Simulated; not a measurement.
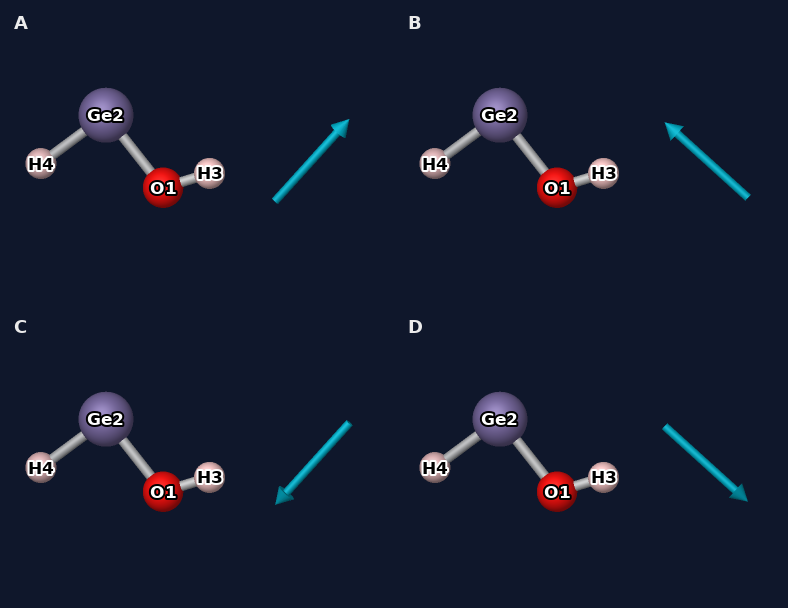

The same molecule four times, each with an arrow. The computed structure is the end point of a PBE0-D4/def2-TZVP optimisation. Method: RKS r2SCAN-D4/def2-TZVPP.

### Which arrow points along the dipole moment, from the negative to the positive end?

A. The dipole moment is 1.37 D; it points from the side of H4 to the side of H3 (the outermost atoms at the two ends).

The r2SCAN-D4/def2-TZVPP single point behind this (4 atoms in its input) took 1.7 s of wall time on 2 threads of AMD EPYC 7R13. The host was shared with other jobs. The program was a development build.
